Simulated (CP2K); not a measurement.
# GFN2-xTB run of C2F4O (trifluoroacetyl fluoride)

What is the energy change on altering one bond length of C2F4O (trifluoroacetyl fluoride) at GFN2-xTB? 

The calculation is run with CP2K 2026.2.

1 further run of the same task is left out (set aside as unsound or not needed).

### 1 The system as given

C2F4O: 7 atoms, total charge 0, spin state singlet. As SMILES, `O=C(F)C(F)(F)F`. The coordinates come from a PBE0-D4/def2-TZVP relaxation.

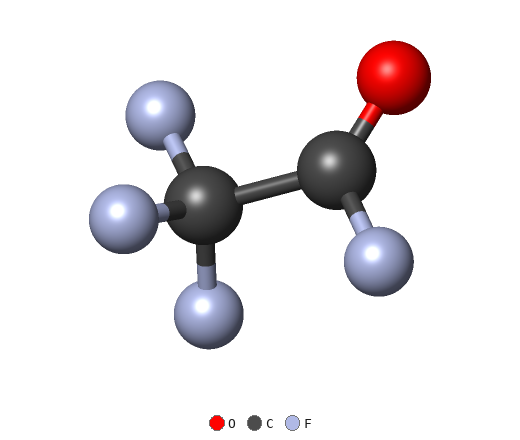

Viewed from a chosen angle; oxygen red, carbon dark grey, fluorine light blue.

### 2 The energy at GFN2-xTB

job.inp

```
&GLOBAL
  PROJECT job
  RUN_TYPE ENERGY
  PRINT_LEVEL MEDIUM
&END GLOBAL
&FORCE_EVAL
  METHOD QUICKSTEP
  &DFT
    &QS
      METHOD XTB
      EPS_DEFAULT 1.0E-10
      &XTB
        GFN_TYPE TBLITE
        &TBLITE
          METHOD GFN2
        &END TBLITE
        CHECK_ATOMIC_CHARGES F
      &END XTB
    &END QS
    &POISSON
      PERIODIC NONE
      POISSON_SOLVER ANALYTIC
    &END POISSON
    &SCF
      SCF_GUESS ATOMIC
      EPS_SCF 1.0E-06
      MAX_SCF 150
      ADDED_MOS 8
      &DIAGONALIZATION
        ALGORITHM STANDARD
      &END DIAGONALIZATION
      &MIXING
        METHOD DIRECT_P_MIXING
        ALPHA 0.4
      &END MIXING
      &SMEAR ON
        METHOD FERMI_DIRAC
        ELECTRONIC_TEMPERATURE [K] 300
      &END SMEAR
    &END SCF
    &PRINT
      &MOMENTS
        PERIODIC F
        REFERENCE COM
        MAX_MOMENT 1
      &END MOMENTS
      &MO ON
        ENERGIES T
        OCCUPATION_NUMBERS T
        NDIGITS 6
        &EACH
          QS_SCF 0
        &END EACH
        ADD_LAST NUMERIC
      &END MO
      &HIRSHFELD OFF
      &END HIRSHFELD
    &END PRINT
  &END DFT
  &SUBSYS
    &CELL
      ABC 18.4 18.9 18.2
      PERIODIC NONE
    &END CELL
    &COORD
      O      1.061180    -1.396170     0.701140
      C      0.088980    -0.798110     0.435150
      F     -1.136840    -1.201010     0.739860
      C      0.018150     0.551850    -0.306440
      F     -0.697880     0.418270    -1.418740
      F     -0.564330     1.461580     0.468830
      F      1.230750     0.963590    -0.619810
    &END COORD
    &TOPOLOGY
      &CENTER_COORDINATES
      &END CENTER_COORDINATES
    &END TOPOLOGY
  &END SUBSYS
&END FORCE_EVAL
```

The run is started by

```
$ OMP_NUM_THREADS=1 cp2k.psmp -i job.inp > job.out 2>&1
```

Output:

```text
CP2K| version string:                                       CP2K version 2026.2
[...]
 GLOBAL| Method name                                                        CP2K
[...]
 GLOBAL| Run type                                                         ENERGY
[...]
                             - Atoms:                                          7
[...]
                             - Spherical basis functions:                     28
[...]
 Number of electrons:                                                         42
[...]
  *** SCF run converged in    14 steps ***
[...]
  Fermi energy:                                                -0.38580725133059
[...]
 TB_DIPOLE| Moment [Debye]         -0.11565703      -0.25334167       0.14659373
 TB_DIPOLE| Derivative [a.u.]       0.00000000       0.00000000       0.00000000
[...]
 ENERGY| Total FORCE_EVAL ( QS ) energy [hartree]            -27.247574341882419
[...]
```

Wall time 0.28 s (1 thread of Arm Neoverse V1, shared host).

### 3 The distorted shape

qs.inp

```
&GLOBAL
   PROJECT_NAME qs
   RUN_TYPE ENERGY
   PRINT_LEVEL MEDIUM
&END

&FORCE_EVAL
   METHOD Quickstep
   &DFT
      &QS
         METHOD XTB
         EPS_DEFAULT 1.0E-10
         &XTB
            GFN_TYPE TBLITE
            &TBLITE
               METHOD GFN2
            &END
            CHECK_ATOMIC_CHARGES F
         &END
      &END
      &POISSON
         PERIODIC NONE
         POISSON_SOLVER ANALYTIC
      &END
      # SCF settings
      &SCF
         SCF_GUESS ATOMIC
         EPS_SCF 1.0E-06
         MAX_SCF 150
         ADDED_MOS 8
         &DIAGONALIZATION
            ALGORITHM STANDARD
         &END
         &MIXING
            METHOD DIRECT_P_MIXING
            ALPHA 0.4
         &END
         &SMEAR ON
            METHOD FERMI_DIRAC
            ELECTRONIC_TEMPERATURE [K] 300
         &END
      &END
      &PRINT
         &MOMENTS
            PERIODIC F
            REFERENCE COM
            MAX_MOMENT 1
         &END
         &MO ON
            ENERGIES T
            OCCUPATION_NUMBERS T
            NDIGITS 6
            &EACH
               QS_SCF 0
            &END
            ADD_LAST NUMERIC
         &END
         &HIRSHFELD OFF
         &END
      &END
   &END
   &SUBSYS
      &CELL
         ABC 18.7 18.9 18.2
         PERIODIC NONE
      &END
      &COORD
         O      0.697396    -1.519693     0.795152
         C     -0.274804    -0.921633     0.529162
         F     -1.500624    -1.324533     0.833872
         C     -0.345634     0.428327    -0.212428
         F     -1.061664     0.294747    -1.324728
         F     -0.928114     1.338057     0.562842
         F      1.230750     0.963590    -0.619810
      &END
      &TOPOLOGY
         &CENTER_COORDINATES
         &END
      &END
   &END
&END
```

The run is started by

```
$ OMP_NUM_THREADS=1 cp2k.psmp -i qs.inp -o qs.out
```

Output:

```text
CP2K| version string:                                       CP2K version 2026.2
[...]
 GLOBAL| Method name                                                        CP2K
[...]
 GLOBAL| Run type                                                         ENERGY
[...]
                             - Atoms:                                          7
[...]
                             - Spherical basis functions:                     28
[...]
 Number of electrons:                                                         42
[...]
  *** SCF run converged in    15 steps ***
[...]
  Fermi energy:                                                -0.39173273986492
[...]
 TB_DIPOLE| Moment [Debye]         -1.30666202      -0.69843347       0.47711103
 TB_DIPOLE| Derivative [a.u.]       0.00000000       0.00000000       0.00000000
[...]
 ENERGY| Total FORCE_EVAL ( QS ) energy [hartree]            -27.201855638615790
[...]
```

Wall time 0.28 s (1 thread of Arm Neoverse V1, shared host).

### 4 Results

Level: GFN2-xTB.

| quantity | value |
| --- | --- |
| first shape: total energy | -27.24757 Eh |
| first shape: dipole moment (from atomic charges alone) | 0.31 D |
| first shape: HOMO energy | -14.02 eV |
| first shape: LUMO energy | -9.62 eV |
| first shape: HOMO–LUMO gap | 4.40 eV |
| first shape: dispersion energy | -8.94 kJ/mol |
| distorted shape: total energy | -27.20186 Eh |
| distorted shape: dipole moment (from atomic charges alone) | 1.56 D |
| distorted shape: HOMO energy | -14.14 eV |
| distorted shape: LUMO energy | -9.78 eV |
| distorted shape: HOMO–LUMO gap | 4.36 eV |
| distorted shape: dispersion energy | -8.90 kJ/mol |
| energy change with the C4–F7 bond stretched from 1.318 to 1.714 Å | 1.244 eV |

**Reading.** With the C4–F7 bond stretched from 1.318 to 1.714 Å the energy rises by 1.24 eV (120 kJ/mol). The first shape isn't relaxed at this level, so the change isn't measured from a minimum. The dipole (first shape) comes from point charges on the atoms alone, without atomic dipoles, so it is partial. The dipole (distorted shape) comes from point charges on the atoms alone, without atomic dipoles, so it is partial.
